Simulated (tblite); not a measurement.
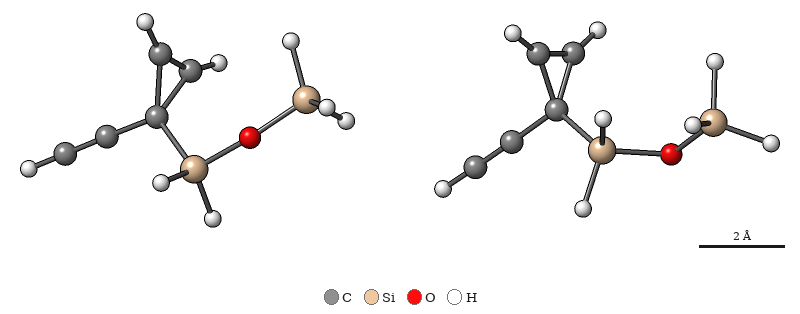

Two geometries of C$_{5}$H$_{8}$OSi$_{2}$, drawn at one scale. One is the start of a relaxation, the other its converged end. Style: ball-and-stick. Shown at a tilt.

Method: tblite 0.8.0, GFN2-xTB geometry optimisation, gas phase. 

> Which one is relaxed?

The left one is the relaxed one. Over 137 geometry steps the energy falls by 100.8 kJ/mol. The largest move after the best rigid fit is that of an H atom, 1.82 Å. By element the largest moves are H 1.82 Å, O 1.34 Å, C 0.59 Å, Si 0.58 Å. Among the contacts that change: Si–Si 2.779 → 3.199 Å, O–Si 1.731 → 1.622 Å, O–Si 1.686 → 1.617 Å, C–C 1.489 → 1.432 Å. Bond angles that change, for instance: Si–O–Si 108.8° → 162.1°, O–Si–H 114.8° → 104.7°, C–Si–O 112.8° → 106.8°. Groups turn about O–Si by about 160°, O–Si by about 150°, C–Si by about 75°. The run took 2.4 s on 1 thread of Intel(R) Xeon(R) Processor @ 2.70GHz (shared host).
